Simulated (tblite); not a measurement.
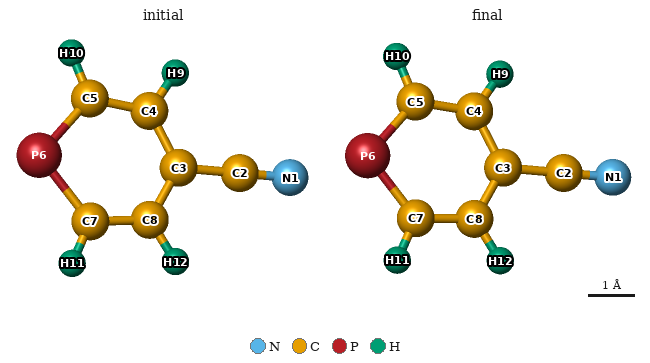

The structure of C$_{6}$H$_{4}$NP before (left) and after (right) a relaxation, at one scale.

A ball-and-stick model, seen from a free direction.

Level of theory: tblite 0.8.0, GFN2-xTB geometry optimisation, gas phase. 

Question: Describe what moved and what it gained.

Answer: Over 13 geometry steps the energy falls by 8.76 kcal/mol. The atom that moves furthest after the best rigid fit is P6 (0.081 Å). Largest moves by element: P 0.081 Å, H 0.079 Å, C 0.073 Å, N 0.051 Å. Among the contacts that change: C5–P6 1.836 → 1.738 Å, N1–C2 1.175 → 1.147 Å, C7–C8 1.397 → 1.375 Å, C4–H9 1.105 → 1.083 Å. Bond angles that change, for instance: C3–C4–C5 125.9° → 123.1°, C5–C4–H9 116.6° → 119.3°, C4–C5–P6 123.3° → 125.6°.

Timing: the GFN2-xTB geometry optimisation behind this (12 atoms in its input) took 0.06 s of wall time on one thread of Arm Neoverse V2, with a peak memory of 0.18 GiB. The host was shared with other jobs, which can slow a run.
